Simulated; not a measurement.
# Monolayer Te2Mo (1H type, a generated structure): simulated STM, part 3 of 3

Aim: relax monolayer Te2Mo (1H type, a generated structure), then simulate its STM images at several biases.

DFT PBE+D3(BJ), scalar-relativistic, plane waves, PAW. Earlier steps stand in the parts before.

## 5. Densities by energy window

The windows are in eV from the zero of bias; a denser mesh resolves them.

Input file input.yaml:

```yaml
crystal:
  lattice:
    - [3.5034443479, 0.0, 0.0]
    - [-1.7517221739, 3.034071806, 0.0]
    - [0.0, 0.0, 21.631868985]
  atoms:
    - { symbol: Mo, position: [0.0, 0.0, 0.5000000017] }
    - { symbol: Te, position: [0.3333333333, 0.6666666667, 0.5839471843] }
    - { symbol: Te, position: [0.3333333333, 0.6666666667, 0.4160528157] }
basis:
  ecutwfc: 420.0
  fft_grid_basis: typed
kpoints:
  mp_grid: { grid: [27, 27, 1] }
hamiltonian:
  xc: pbe
  dispersion: d3bj
scf:
  occupations: { method: gaussian, width: 0.05 }
output:
  forces: true
  eigenvalues: true
  band_densities:
    - { e_range: [-2.6, -1.8] }
    - { e_range: [-1.8, -1.2] }
    - { e_range: [-1.2, -0.85] }
    - { e_range: [-0.85, 0.0] }
    - { e_range: [0.0, 0.85] }
    - { e_range: [0.85, 1.2] }
    - { e_range: [1.2, 1.8] }
    - { e_range: [1.8, 2.4] }
  band_residual_tolerance: 1.0e-05
  write_potential: true
  elf: true
  write_density: true
  volumetric_format: npy
efield:
  axis: 3
  dipole_correction: true
  ramp_width: 0.04
checkpoint:
  read: start.run
  write: ck
  compress: false
  write_wavefunctions: false
  write_every: 100000
```

Launch:

```bash
$ dft run input.yaml --threads 1 --pin off --max-ram 2211MiB --backend cpu --events-out ev --progress --plain --runs-dir out
```

Output:

```text
Warning: RAYON_NUM_THREADS=1 ignored (pool sized by the plan → 1); use --threads N
Engine: dft, x86_64-unknown-linux-gnu
Pseudopotentials: kind: paw
Pseudopotential: Mo, paw, valence charge 14, recommended cutoff 420 eV (normal), Mo.paw
Pseudopotential: Te, paw, valence charge 16, recommended cutoff 420 eV (normal), Te.paw
Functional definition: PBE
  parameter kappa = 0.804
  parameter beta = 0.06672455060314922
  exchange = pbe_x(kappa = kappa, mu = beta*pi^2/3)
  correlation = pbe_c(beta = beta)
Crystal: 3 atoms, lattice volume = 229.940 Å³
Basis set: ecut = 420 eV, 4471 PW (Γ), exchange–correlation on 48×48×300 points (8 copies of the dense FFT grid, shifted against one another)
Bands: 28, of which v1, the nominal top of the filled ones, is band 23 counted from 1 (22 counted from 0)
Symmetry: 6 space group operations
k-points: 75 of 729 (time reversal used)
Non-local potential: Mo, projectors of the file, l = 0: 3, l = 1: 2, l = 2: 2, l = 3: 1
Non-local potential: Te, projectors of the file, l = 0: 2, l = 1: 2, l = 2: 2, l = 3: 2
PAW form: soft (Blöchl's): semilocal exchange-correlation on the pseudo side does not see the compensation charge
PAW one-centre angular grid: Mo, 590 points (default); XC on 64 Gauss nodes
PAW one-centre angular grid: Te, 590 points (default); XC on 64 Gauss nodes
Initial density: read from a saved state, or passed on in memory by an earlier SCF of this step, an earlier step, the calling program or the single point that the run made first
Initial wavefunctions: pseudopotential atomic-orbital guess
Functional: x = pbe(κ = 0.804, μ = 0.2195149727645171), c = pbe(β = 0.06672455060314922)
iter 1 solved again at ethr=2.24e-7 eV; its pass at ethr=3.10e-3 eV (dr2=1.03e-4 eV) is discarded
SCF iter   1: F=—  HF=-18917.916552 eV  |F-HF|=—  |Δ(HF+E_count)|=         —  Δρ=6.08e-6  dr2=1.36e-7  ethr=2.24e-7  p=0.000 e·Å  D=2.15e-6 V/Å  ΔV_dip=-0.00 eV  dr2_dipole=2.97e-10  V_vac-E_F(+/−)=4.23/4.23 eV  ⟨swp⟩=4.2  Hψ=17572  notcnv=0
efield: sawtooth ramp at fractional position 0.9800 (handed on by an earlier solve), width 0.0400; the density the first Hamiltonian is built on has a dipole p = 0.000 e·Å; the dipole correction subtracts the counter field D = 2.15e-6 V/Å, which shifts the + side's vacuum level by -0.00 eV against the − side's; the planar-averaged density in the ramp window peaks in size at 3.8e-6 e/Å³
preconditioner: auto → Resta (q_TF=auto, 2.086 Å⁻¹)  ε∞=3.0  [insulator: Δε(μ)=1.189 eV  Ē_g=7.282 eV  σ=0.050 eV  W_gap=1.00  n_scr=20 (ndim 8)  ℏωp=10.4 eV  f_vac=0.652  D(μ)=0.00/eV (n_scr^D=0)  ε∞_Penn≈3.0  vacuum switching on, ρ_ref=3.8e-3 e/Å³]
SCF iter   2: F=—  HF=-18917.916608 eV  |F-HF|=—  |Δ(HF+E_count)|=   5.61e-5  Δρ=5.21e-6  dr2=2.31e-7  ethr=2.96e-10  p=-0.000 e·Å  D=-1.51e-6 V/Å  ΔV_dip=0.00 eV  dr2_dipole=5.07e-10  V_vac-E_F(+/−)=4.23/4.23 eV  ⟨swp⟩=3.4  Hψ=4734  notcnv=0
SCF iter   3: F=-18917.916608 eV  HF=-18917.916608 eV  |F-HF|=6.77e-10  |Δ(HF+E_count)|=   2.43e-8  Δρ=1.49e-6  dr2=5.57e-9  ethr=2.17e-10  p=0.000 e·Å  D=7.15e-7 V/Å  ΔV_dip=-0.00 eV  dr2_dipole=1.09e-11  V_vac-E_F(+/−)=4.23/4.23 eV  ⟨swp⟩=16.0  Hψ=17082  notcnv=0
SCF 1 converged in 3 iterations: F = -18917.916608 eV  dr2 = 5.57e-9
NSCF: frozen V_eff on 72 k-points
efield: sawtooth ramp at fractional position 0.9800 (kept from the solve that this one continues, or follows in the run), width 0.0400; the density the first Hamiltonian is built on has a dipole p = 0.000 e·Å; the dipole correction subtracts the counter field D = 7.15e-7 V/Å, which shifts the + side's vacuum level by -0.00 eV against the − side's; the planar-averaged density in the ramp window peaks in size at 3.8e-6 e/Å³
WARN: The input density's exchange-correlation potential varies sharply where the density is thin. Do not read a vacuum level from v_tot or v_xc, or from such a field of the output density. On a cell that repeats whose density bears no net charge and no dipole along the vacuum's axis use v_es (v_loc + v_h of the components); under efield.dipole_correction with no amplitude use v_es + v_field, which holds any external_charges[].barrier, or the levels of the report's work_function block, which leave it out; under a non-zero efield.amplitude the vacuum is tilted and has no level; on a cell that repeats and bears such a dipole with no correction it is tilted too, and efield.dipole_correction with no amplitude gives each side of its ramp a level where efield: is served; in a cell that repeats whose density bears a net charge (total_charge, or a fill off its count) it is curved and has none; of a slab under crystal.periodic whose density bears no net charge use v_es, which has a level on each side, short of where the two are joined; of another it falls or rises all the way out and has none; of a slab beside external_charges read slab_vacuum_level instead, which it has where they leave it neutral. The grid or the basis barely resolves most such structure, and the values can differ between equally converged runs; as a rule a tighter scf.convergence.dr2_threshold does not remove it. Where the density itself ripples (under the LDA too) a higher basis.ecutwfc lessens it. The files hold the spikes' plane waves up to the density's cutoff. Files: v_tot and the like, and their columns of v_z.tsv (output.write_potential); v_xc and the like, and their columns of v_comp_z.tsv (output.write_potential_components); where files of the output density stand in their place, no point of their own thin density is over the threshold below, and this is of outcome.potential() and, of a run that writes arrays (npy), the arrays of these names. Measured: with its Gaussian average of σ = 0.25 Å subtracted twice, the exchange-correlation potential is over 0.1 eV at 4 of the grid points where the equally averaged density (valence and model cores) is under 1e-3 e/Å³, and 0.121 eV at the most among them, at an averaged density of 2.1e-7 e/Å³. See output.write_potential in the manual, Limitations
SCF converged after 3 iterations
Free energy (F): -18917.916608 eV
Harris-Foulkes:  -18917.916608 eV  (|F-HF|=6.77e-10)
Internal energy: -18917.916608 eV  (E = F + TS)
E sigma→0 (E₀):  -18917.916608 eV
Fermi energy:    1.358839 eV
Dipole field:    D = -0.000003 V/Å  (p = -0.000004 e·Å, saw-weighted, corrected)
Work function:   Φ+ = 4.2327 eV   Φ− = 4.2326 eV
Levels:          The Fermi level and band energies are counted from a zero that moves with the ramp; work functions are not
--- Per-component energies (eV) ---
  E_band       = -1102.723866
  E_kinetic    = 804.347401
  E_local      = -39064.200072  (includes V_loc(G=0)·N_el)
  E_nonlocal   = -476.333320
  E_hartree    = 19488.427542
  E_xc         = -432.665739
  E_vxc        = -438.122919  (∫ρ·V_xc dr)
  E_paw        = -12527.002094  (= ΣΔE_a)
  E_vpaw       = -905.263967  (= ΣTr[D̂ρ^β])
  E_aug_tail   = -0.000316  (compensation charges beyond the density's cutoff)
  E_efield     = 0.000000  (sawtooth field / dipole correction)
  E_vefield    = 0.000000  (∫n·V_field dr)
  E_ewald      = 13290.713992
  E_disp       = -1.204003  (pairwise vdW)
  E_smearing   = -0.000000  (= −TS)
  E_closure    = -0.000000  (closes the sum)
  Σ components = -18917.916608   (vs F -18917.916608, Δ=0.00e0)
--- Forces (eV/Å), atoms counted from 1 ---
  atom   1  Mo    -0.00000000     0.00000000     0.00000087
  atom   2  Te     0.00000000    -0.00000000     0.01669368
  atom   3  Te     0.00000000     0.00000000    -0.01669470
  max |Σ_I F_I| component: 1.48e-7 eV/Å
--- Band table (eV; the first three rows and the last of 75) ---
  k-point 0: bands = ["-59.8904", "-35.7791", "-35.7791", "-35.7686", "-35.7686", "-35.7063", "-35.7063", "-35.6955", "-35.6955", "-35.6825", "-35.6741", "-34.0636", "-33.8975", "-33.8975", "-11.9460", "-11.0208", "-4.2904", "-1.1044", "-0.8353", "-0.8353", "-0.0570", "-0.0570", "0.1847", "3.9644", "3.9644", "4.2394", "4.2394", "4.8966"]
  k-point 1: bands = ["-59.8903", "-35.7789", "-35.7787", "-35.7688", "-35.7683", "-35.7065", "-35.7064", "-35.6959", "-35.6955", "-35.6824", "-35.6740", "-34.0626", "-33.8995", "-33.8979", "-11.9263", "-11.0069", "-4.2686", "-1.1388", "-0.8795", "-0.8189", "-0.0838", "-0.0400", "0.1854", "3.8673", "3.9810", "4.0931", "4.1939", "4.9431"]
  k-point 2: bands = ["-59.8899", "-35.7786", "-35.7777", "-35.7694", "-35.7674", "-35.7068", "-35.7066", "-35.6971", "-35.6956", "-35.6820", "-35.6735", "-34.0598", "-33.9053", "-33.8989", "-11.8676", "-10.9656", "-4.2040", "-1.2332", "-1.0088", "-0.7702", "-0.1610", "-0.0055", "0.1854", "3.6223", "3.7508", "4.0271", "4.0658", "5.0380"]
  k-point 74: bands = ["-59.8794", "-35.7824", "-35.7602", "-35.7561", "-35.7555", "-35.7270", "-35.7162", "-35.7017", "-35.7013", "-35.6749", "-35.6609", "-34.0152", "-33.9842", "-33.9731", "-9.5362", "-9.3565", "-3.8282", "-3.6820", "-3.1092", "-2.2722", "-2.1662", "-1.0379", "0.7641", "1.9535", "2.5806", "3.3705", "4.9296", "5.9005"]
--- Band densities, each state counted as filled ---
  window                                       electrons  max residual (eV)  cut levels
  e_range: [-2.6, -1.8]                         2.746228             3.3e-9           0
  e_range: [-1.8, -1.2]                         1.964335             3.4e-9           0
  e_range: [-1.2, -0.85]                        0.990398             3.4e-9           0
  e_range: [-0.85, 0]                           0.532236             3.5e-9           0
  e_range: [0, 0.85]                            0.877915             3.3e-6           0
  e_range: [0.85, 1.2]                          1.349794             3.3e-6           0
  e_range: [1.2, 1.8]                           2.392318             2.7e-6           0
  e_range: [1.8, 2.4]                           1.026063             3.4e-6           0
```

Run time: 68 s. Hardware: 1 thread of Intel Xeon Platinum 8259CL at 2.50GHz (Skylake/Cascade Lake), shared host; peak memory 0.76 GiB.

Read from this run: gap on the mesh 1.19 eV.

band_densities.tsv:

```
# window	n_electrons	max_residual_ev	n_cut_levels
# fermi_ev = 1.358839
# range_zeros_ev = 1.358839
# range_zeros_ev: from where a range's energies are measured, in spin up and in spin down where the run solves two channels
e_range_-2.6_-1.8	2.746228	3.302e-9	0
e_range_-1.8_-1.2	1.964335	3.398e-9	0
e_range_-1.2_-0.85	0.990398	3.441e-9	0
e_range_-0.85_0	0.532236	3.459e-9	0
e_range_0_0.85	0.877915	3.347e-6	0
e_range_0.85_1.2	1.349794	3.268e-6	0
e_range_1.2_1.8	2.392318	2.671e-6	0
e_range_1.8_2.4	1.026063	3.427e-6	0
```

## 6. STM images

The STM signal is simulated in the Tersoff–Hamann approximation, with heights counted from the topmost nucleus. Zero bias lies in the gap, 0.59 eV above the top filled level.

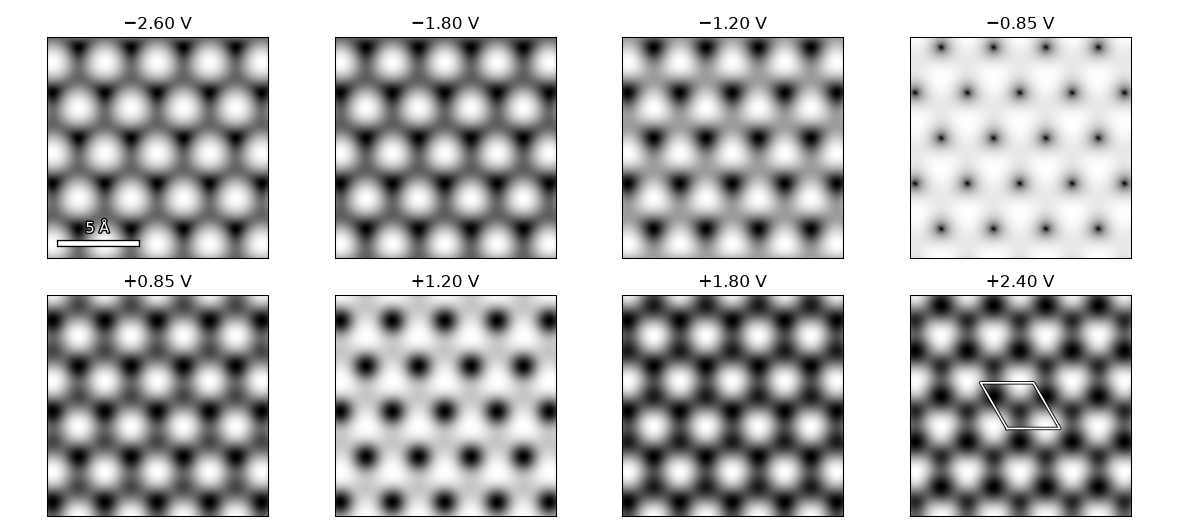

Constant-current images of monolayer Te2Mo (1H type, a generated structure) at 8 sample biases, each on its own colour scale; the last shows the surface cell.

> How do the images change with bias?

```tsv
bias	set point (e/Å³)	corrugation	brightest over
−2.60 V	4.1 × 10⁻⁴	60 pm	top Te atoms
−1.80 V	2.6 × 10⁻⁴	46 pm	top Te atoms
−1.20 V	6.2 × 10⁻⁵	37 pm	top Te atoms
−0.85 V	8.2 × 10⁻⁶	1.8 Å	hollow sites
+0.85 V	1.7 × 10⁻⁴	8 pm	hollow sites
+1.20 V	3.3 × 10⁻⁴	8 pm	hollow sites
+1.80 V	8.0 × 10⁻⁴	11 pm	hollow sites
+2.40 V	1.1 × 10⁻³	8 pm	hollow sites
```

The slab has a gap of 1.19 eV on its k-mesh, so no current flows between −0.59 V and +0.59 V.

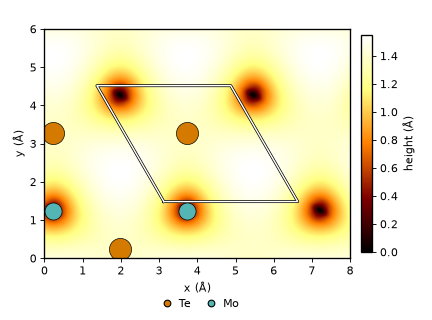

Constant-current image at a set point of 1.8 × 10⁻⁶ e/Å³, bias −0.85 V (filled states); exposed atoms are drawn over one corner and one cell is outlined.

The brightest spots lie over hollow sites; the darkest points are over the Mo atoms about 1.8 Å below the slab's top atoms. The corrugation is 1.5 Å at a mean tip height of 3.5 Å.

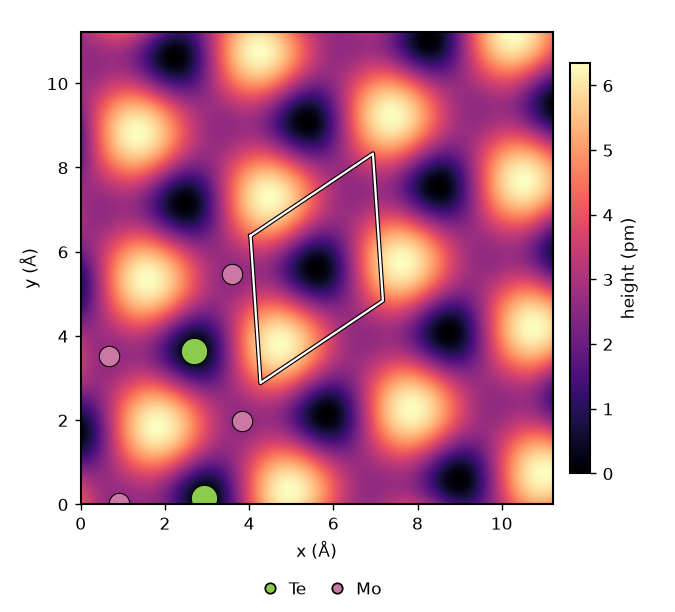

Constant-current image at a set point of 6.1 × 10⁻⁵ e/Å³, bias +0.85 V (empty states); exposed atoms are drawn over one corner and one cell is outlined.

The brightest spots lie over hollow sites; the darkest points are over the top Te atoms. The corrugation is 6 pm at a mean tip height of 3.5 Å. So weak a contrast depends on the k-mesh and on the tip.

## 7. Decay, spin and depth

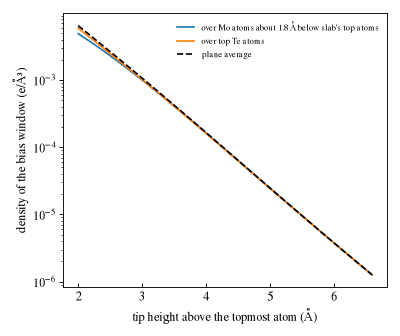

Approach curves over monolayer Te2Mo (1H type, a generated structure) at a sample bias of +2.40 V.

> Estimate the decay constant and the apparent barrier, and compare with the vacuum level.

Near 4 Å the plane average falls as exp(−1.89 z/Å), a factor of 6.6 per ångström, which gives an apparent barrier of 3.4 eV (0.952 eV Å² times the slope squared). The vacuum level lies 4.23 eV above zero bias. The apparent barrier is lower, since the highest empty states in the window lie nearer the vacuum level.

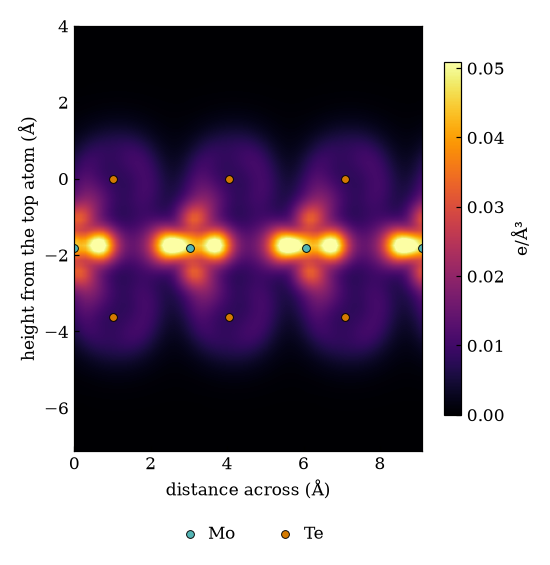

Density of all states between −1.20 and −0.85 eV from the zero of bias in the gap in monolayer Te2Mo (1H type, a generated structure): side view, averaged along the second cell vector.

The density is that of the smooth PAW orbitals, smoothed near the nuclei.

> Where in the slab do these states sit?

The window holds 0.99 states per cell. Shares by plane, top to bottom: Te 20 %, Mo 59 %, Te 20 %. 

## 8. Outcome

This closing draws on all 3 parts.

| quantity | value |
| --- | --- |
| vacuum level over zero bias, top face | 4.23 eV |
| gap of the slab on its mesh | 1.19 eV |
| corrugation at −0.85 V, tip 3.5 Å up | 1.5 Å |
| corrugation at +0.85 V, tip 3.5 Å up | 6 pm |

What this shows: At −0.85 V the brightest spots lie over hollow sites; the darkest points are over the Mo atoms about 1.8 Å below the slab's top atoms. At +0.85 V the brightest spots lie over hollow sites; the darkest points are over the top Te atoms. The model has an s-wave tip and no tip-sample forces.

These are semilocal Kohn-Sham gaps, which aren't the measured quantity. Such gaps usually fall short of the measured ones; spin-orbit coupling, left out here, narrows gaps with Te, so the two errors partly cancel.
